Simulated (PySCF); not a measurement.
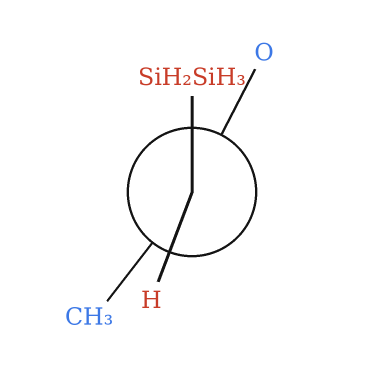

A Newman projection along the N–C bond, nitrogen in front; angles are drawn as computed, but eclipsed bonds slightly apart. Geometry: an image of a reaction path computed with GFN2-xTB, not a minimum.

### Which molecule is it?

C2H9NOSi2, CC(=O)N[SiH2][SiH3]

### What is the torsion angle from the front SiH2SiH3 to the back O? The sign is positive where the front bond must turn clockwise to cover the back bond.

27°, synperiplanar.

The PBE0/pcSseg-1 NMR shielding run behind this (15 atoms in its input) took 32 s (wall time) on one thread of Arm Neoverse N1, with a peak memory of 0.76 GiB. The host was shared with other jobs, which can slow a run.
